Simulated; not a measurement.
# Simulated scanning tunnelling microscopy of three layers of Cl-GeGe-Cl chair

Constant-current images of three layers of Cl-GeGe-Cl chair, simulated with r²SCAN-D4, 18 × 18 k-points in the plane, at a sample bias of −2.5 V and +2.5 V. Heights count from the topmost atom.

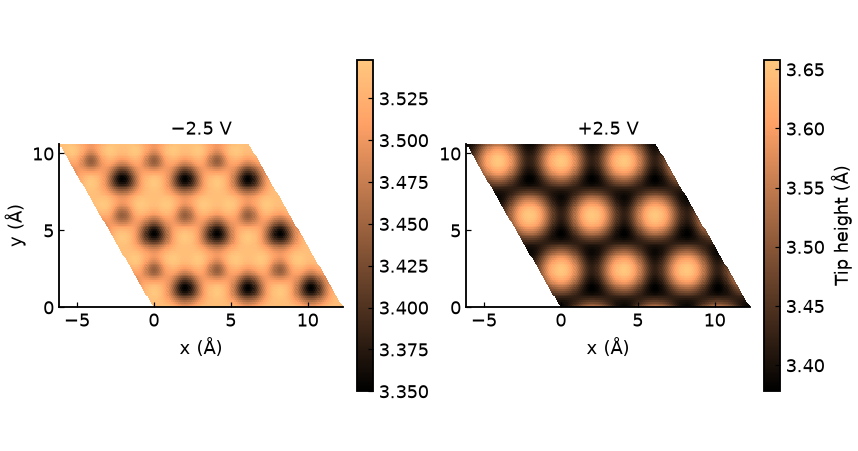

At −2.5 V, where electrons tunnel out of filled states of the sample, the tip stands highest between the atoms, and its height varies by 0.20 Å. At +2.5 V, where electrons tunnel into empty states of the sample, the tip stands highest over a Cl atom of the outermost layer, and its height varies by 0.28 Å. The images rest on the density of states at the tip's centre (Tersoff–Hamann), without a real tip's shape or forces. Whether such a sheet can be made isn't tested here.

The run (SCF and DOS, r2SCAN-D4, GeCl, 12 atoms, k-mesh 18×18×1, cutoff 500 eV) took 2.7 min on 4 threads of Arm Neoverse V2, shared host.
